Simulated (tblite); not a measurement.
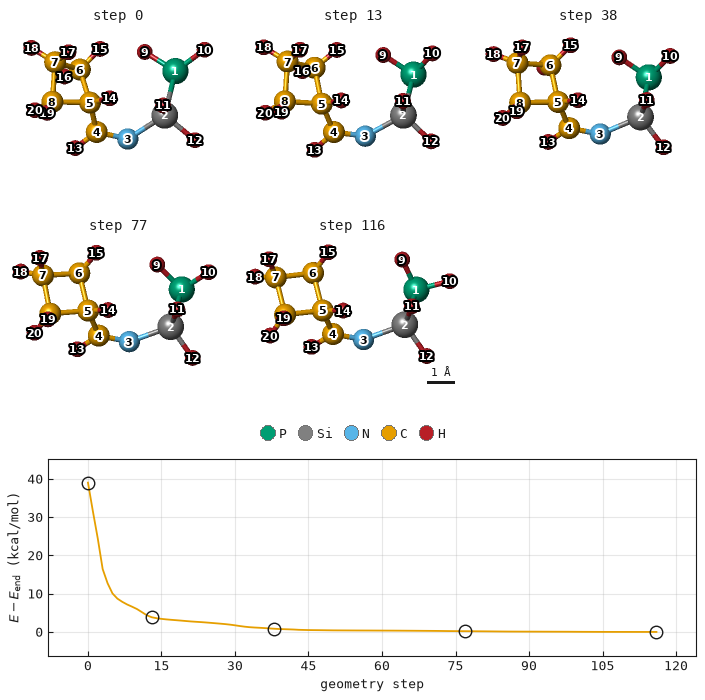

Frames of a relaxation of C5H12NPSi, marked on the history of the run. Style: ball-and-stick. Shown at a tilt.

Computed with GFN2-xTB geometry optimisation, gas phase (tblite 0.8.0). 

> What happens along the run?

After 116 geometry steps the energy has fallen by 39.0 kcal/mol. H17 moves most after the best rigid fit: 1.35 Å. Largest moves by element: H 1.35 Å, P 0.73 Å, C 0.61 Å, N 0.37 Å, Si 0.27 Å. Some distances before and after: P1–Si2 2.182 → 2.247 Å, P1–H10 1.438 → 1.383 Å, P1–H9 1.433 → 1.385 Å, C7–H17 1.122 → 1.087 Å. Bond angles that change, for instance: H9–P1–H10 114.9° → 92.0°, Si2–P1–H10 113.9° → 94.1°, Si2–P1–H9 114.2° → 95.6°. Among other motions, torsion angles change about C6–C7 by about 35°, C5–C8 by about 35°, C7–C8 by about 35°. The run took 1.1 s on 1 thread of Arm Neoverse V1, on a shared host. From step 0 to 13: P1 moves most (0.36 Å), energy −35.2 kcal/mol. From step 13 to 38: H17 moves most (0.50 Å), energy −3.00 kcal/mol. From step 38 to 77: H atoms move most (0.48 Å), energy −0.64 kcal/mol. From step 77 to 116: H10 moves most (0.52 Å), energy −0.20 kcal/mol.

```csv
step,"E − E(0), kcal/mol"
0,0.00
1,-7.46
2,-14.59
3,-22.59
4,-26.29
5,-28.95
6,-30.31
7,-31.15
8,-31.85
9,-32.42
10,-33.04
16,-35.74
21,-36.28
27,-36.86
32,-37.65
38,-38.18
43,-38.46
49,-38.59
55,-38.64
60,-38.67
66,-38.71
71,-38.75
77,-38.82
83,-38.89
88,-38.93
94,-38.95
99,-38.98
105,-39.01
110,-39.02
116,-39.02
```
